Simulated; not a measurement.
Computed against measured: atomisation enthalpy at 298 K

10 molecules; the atomisation enthalpy at 298 K in kJ/mol, computed less measured. Shapes, held fixed at every level: PBE0-D4/def2-TZVP. Flexible molecules stand in one conformer, not always the lowest. Thermal terms are harmonic and unscaled (PBE0-D4/def2-TZVP); the spin-orbit lowering of the free atoms is taken from their spectra. Programs: an electronic-structure code. Measured values: Active Thermochemical Tables, CRC Handbook of Chemistry and Physics.

Levels: A = HF/def2-TZVPP; B = SPW92/def2-TZVPP; C = r2SCAN0-D4/def2-TZVPP; D = CCSD(T)/def2-TZVPP.

| molecule | from tabulated heats | A | B | C | D |
| --- | --- | --- | --- | --- | --- |
| CH3 (methyl radical) | 1224 | -273 | +130 | +7 | -25 |
| C2H2O (ethynol) | 2026 | -689 | +383 | -61 | -72 |
| CHBrCl2 (bromodichloromethane) | 1341 | -512 | +302 | -30 | -60 |
| C3H6 (cyclopropane) | 3405 | -875 | +478 | -21 | -81 |
| C3H6S (thietane) | 3675 | -1024 | +558 | -34 | -100 |
| C3H9N (isopropylamine) | 4669 | -1294 | +659 | -56 | -116 |
| C4H8O (isobutyraldehyde) | 5076 | -1385 | +748 | -68 | -129 |
| C5H8O (cyclopentanone) | 5770 | -1577 | +901 | -60 | -148 |
| C4H10S2 (diethyl disulfide) | 5681 | -1572 | +843 | -44 | -156 |
| C6H9N (2,5-dimethylpyrrole) | 6696 | -1881 | +1076 | -64 | -189 |

Task: Which level does best on this set, which worst, and which err to one side?

Result: 
```csv
level,kind,mean error,mean absolute error,worst case
HF/def2-TZVPP,Hartree–Fock,-1108.2,1108.2,C6H9N
SPW92/def2-TZVPP,LDA,+607.8,607.8,C6H9N
r2SCAN0-D4/def2-TZVPP,global hybrid,-43.1,44.5,C4H8O
CCSD(T)/def2-TZVPP,coupled cluster or CI,-107.6,107.6,C6H9N
```

On this set r2SCAN0-D4/def2-TZVPP has the smallest mean absolute error and HF/def2-TZVPP the largest. HF/def2-TZVPP is too low in 10 of 10; SPW92/def2-TZVPP is too high in 10 of 10; r2SCAN0-D4/def2-TZVPP is too low in 9 of 10; CCSD(T)/def2-TZVPP is too low in 10 of 10. Heats of the atoms come from ATcT where it has them. For HF/def2-TZVPP and SPW92/def2-TZVPP and CCSD(T)/def2-TZVPP the error tends to grow with the atomisation enthalpy. Hartree–Fock lacks correlation and underbinds. Correlated wave functions converge slowly with the basis. Open shells run unrestricted. Relativity is left out for Br. Outer-core shells of Br are correlated, in sets that cover them unevenly. The set is small.

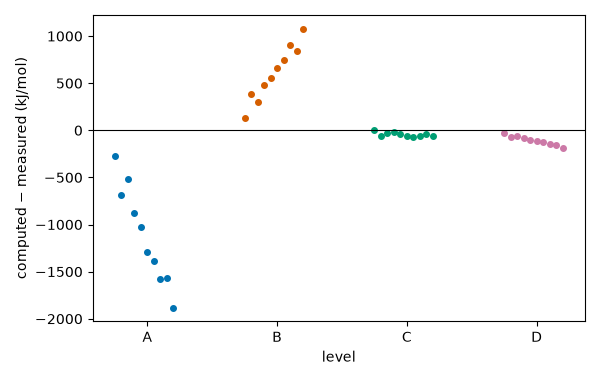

Errors of each level, one point a molecule.

Timing: 40 timed runs behind this (inputs of 4 to 16 atoms) needed 0.25 s to 18 min of wall time each (median 3.6 s), on 2 to 4 threads of various AMD EPYC, Arm Neoverse and Intel Xeon processors (where recorded), plus one NVIDIA H100 GPU for 8 of the runs. For example: r2SCAN0-D4/def2-TZVPP single point (10 runs), 0.85 to 6.5 s each on 2 to 4 threads, plus one NVIDIA H100 GPU for 2 of the runs; CCSD(T)/def2-TZVPP single point (10 runs), 1.1 s to 18 min each on 2 to 4 threads, plus one NVIDIA H100 GPU for 2 of the runs; PBE0-D4/def2-TZVP vibrational analysis (10 runs), 3.1 s to 4.4 min each on 2 to 4 threads, plus one NVIDIA H100 GPU for 2 of the runs. Each time covers all that its run computed. Some hosts and some GPUs were shared, so the times are rough. The program was a development build.
